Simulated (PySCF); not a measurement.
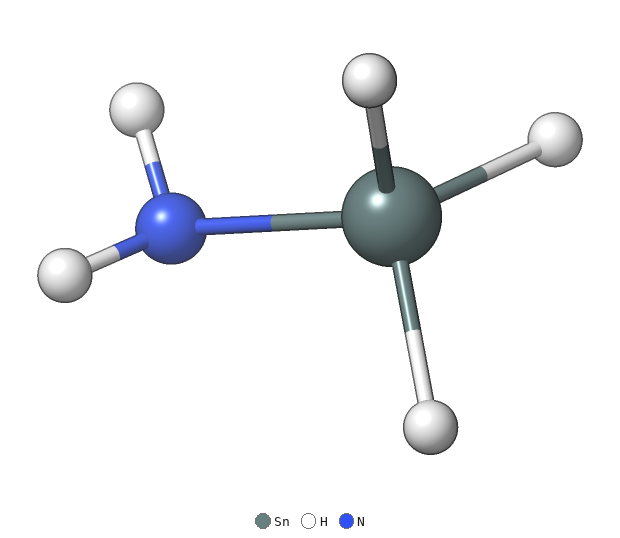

The computed structure is the end point of a PBE0-D4/def2-TZVP optimisation. No frequency run is at hand to confirm it as a minimum. Properties computed with RKS PBE-D4/def2-TZVPP, density fitting, core potentials on Sn (PySCF 2.14.0).

Give the dispersion correction at this level.

Answer. −9.3 kJ/mol.

Time and hardware: a run of the PBE-D4/def2-TZVPP calculation behind this (7 atoms in its input) took 6.9 s on 4 threads of Arm Neoverse V1. The host was shared with other jobs.
